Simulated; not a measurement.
# CO$_{2}$Zn (triplet): what the fields show

Input file:

```
basis:
  gaussian: {orbitals: def2-TZVPD}
crystal:
  periodic: [false, false, false]
  atoms:
    - {symbol: C, position_ang: [0.884039, 0.769654, -1.352498]}
    - {symbol: O, position_ang: [1.547091, -0.349135, -1.315717]}
    - {symbol: O, position_ang: [-0.197131, 1.025805, -1.808393]}
    - {symbol: Zn, position_ang: [0.733892, -1.885785, -2.095311]}
magnetization: {spin_polarized: true, initial_magnetization: 2}
hamiltonian: {xc: {name: PBE0}}
output: {forces: true, orbitals: {seedname: orbitals}}
```

Command:

```sh
dft run input.yaml --threads 1 --pin off --max-ram 2610MiB --events-out events.jsonl --progress --plain --runs-dir runs
```

Geometry: B3LYP-D3(BJ)/def2-SVP.

All numbers below come from isolated molecule in a Gaussian basis; Kohn-Sham density functional theory, functional PBE0.

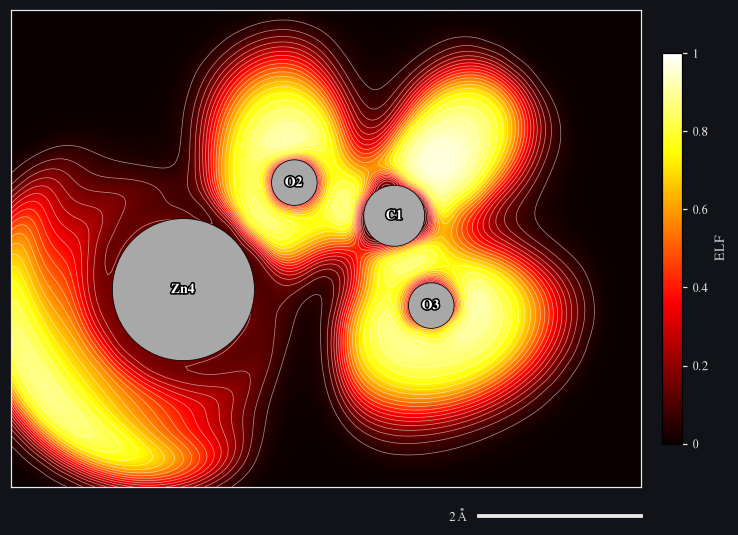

Figure 1. Electron localisation function on the molecular plane. Grey discs cover the atomic cores.

**What do the fields say about this system?**

The plane passes through C, O and Zn nuclei.
C–O (1.20 Å): the ELF peaks at about 0.85 between the atoms (a short, multiple covalent bond).
Zn–O (1.91 Å): the ELF peaks at about 0.85 in the valence shell of O, 0.6 Å from its nucleus, and is about 0.20 at the midpoint.
C–O (1.30 Å): the ELF peaks at about 0.85 between the atoms (a short, strongly polar bond).
The ELF also peaks beside O3, C1 and O2, away from the bonds: non-bonding electrons, paired or unpaired.

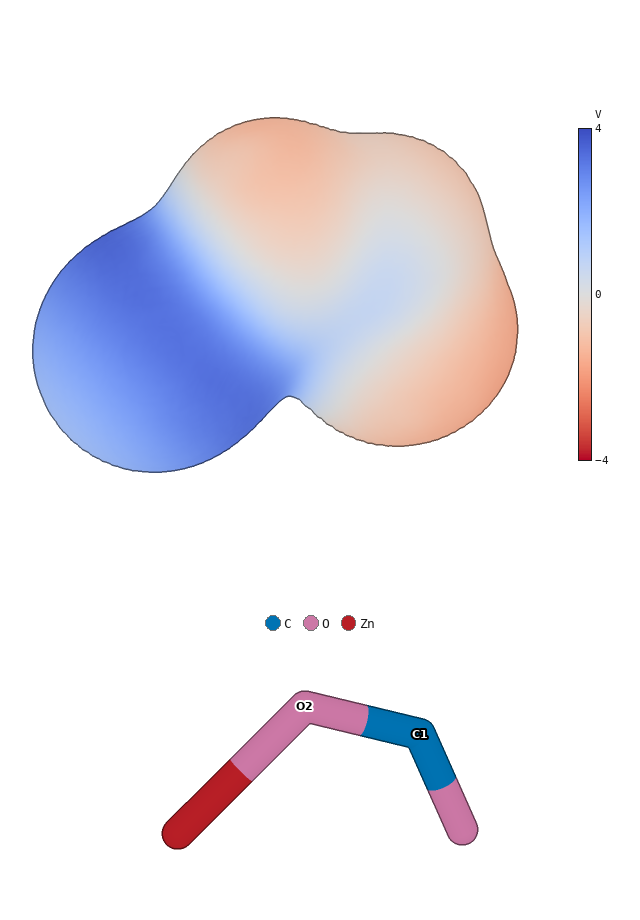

Figure 2. The electrostatic potential painted on the density surface at 0.004 e/bohr³, seen at a tilt; red is negative and blue positive. The bare structure is drawn below in the same view.

**Describe the electrostatic potential map.**

The most negative region (about −1.8 V, or −42 kcal/mol for a unit charge) lies over O3, the most positive (about +3.4 V, or +78 kcal/mol for a unit charge) over Zn4. O3 is a likely acceptor of a hydrogen bond.

**How polar is the molecule by this calculation?**

Its dipole moment is 4.33 D.

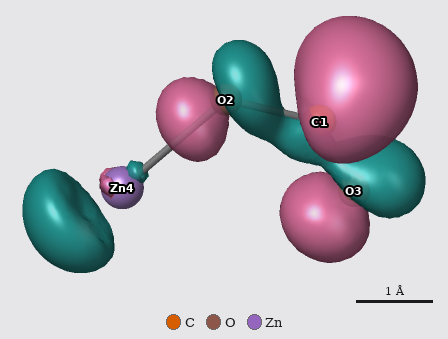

Figure 3. The HOMO (α) at ±0.15 Å⁻³ᐟ² (teal and pink are the two phases), seen at a tilt.

**Where does this orbital lie, and at what energy?**

It lies mainly on C1 (about 40 %), O3 (about 20 %), Zn4 (about 20 %) and O2 (about 15 %); it is symmetric in the molecular plane (an in-plane orbital: σ, lone-pair or in-plane π type). Its energy is −5.60 eV.

Cost: the run behind this (4 atoms in its input) took 13 s of wall time on one thread of Arm Neoverse V1. The host was shared with other jobs. The program was a development build.
